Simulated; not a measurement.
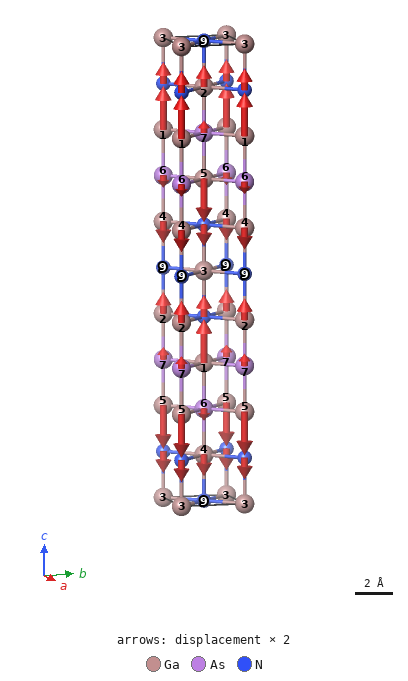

A relaxation of a crystal of Ga5As2N3 (a generated structure, set up in I4/mmm) (coarse preliminary run). The starting structure is drawn; red arrows show the displacements (the part carried along by the change of the cell is left out), 2 times their true length.

A ball-and-stick model of the conventional cell (2 times the calculation's cell), seen slightly off an axis. Lengths and directions refer to the drawn axes.

Level of theory: DFT PBE, scalar-relativistic, plane waves, PAW. Set-up: plane-wave cutoff 420 eV; k-point mesh 6 × 6 × 6; occupations gaussian; smearing width 0.1 eV; no spin polarisation; cell and atoms relaxed; force threshold 0.04 eV/Å; at most 70 steps.

### Atoms of which element are displaced furthest, and by how much?

Gallium: up to 1.22 Å, against 0.61 Å for nitrogen.

### Describe the change and its energy.

The energy falls by 5.451 eV per cell of the calculation in 10 accepted moves (12 points after the start). The largest force component goes from 1.5 to 0.015 eV/Å. Pressure: −12.07 GPa at the start and −0.09 GPa at the end. The line search rejected the trial step at point 7 of the run, counted from 0. At 1 point the geometry stayed and the basis and grid were re-selected for the new cell (energy shift of 17.9 meV per cell of the calculation at most each time). The largest moves relative to the cell, 1.22 Å, are those of Ga atoms. By element the largest moves are Ga 1.22 Å, N 0.61 Å, As 0.34 Å. The volume changes by −14.0 %, with a = b 3.646 → 3.377 Å (−7.4 %), c 25.780 → 25.834 Å (+0.2 %). Near-neighbour distances that change, for instance: As–Ga 2.578 → 4.151 Å, Ga–N 2.578 → 1.971 Å, As–Ga 2.578 → 2.848 Å, Ga–N 2.578 → 2.388 Å. Near contacts open, among them: As–Ga (2.58 → 4.15 Å). Among the angles between lasting bonds that change: As–Ga–As 180.0° → 139.6°, Ga–As–Ga 180.0° → 139.6°, Ga–As–Ga 90.0° → 69.8°. The space group stays I4/mmm (No. 139).

Limits of the set-up: without a dispersion correction the spacing of layers or molecules that only dispersion holds together is unreliable.

Timing: the PBE cell relaxation behind this (10 atoms in its input) took 1.9 min of wall time on 4 threads of Arm Neoverse V1, with a peak memory of 0.75 GiB. Command: `dft run input.yaml --threads 4 --pin off --max-ram 8192MiB --backend cpu --events-out ev --progress --plain --runs-dir out`. The host was shared with other jobs. The program was a development build.
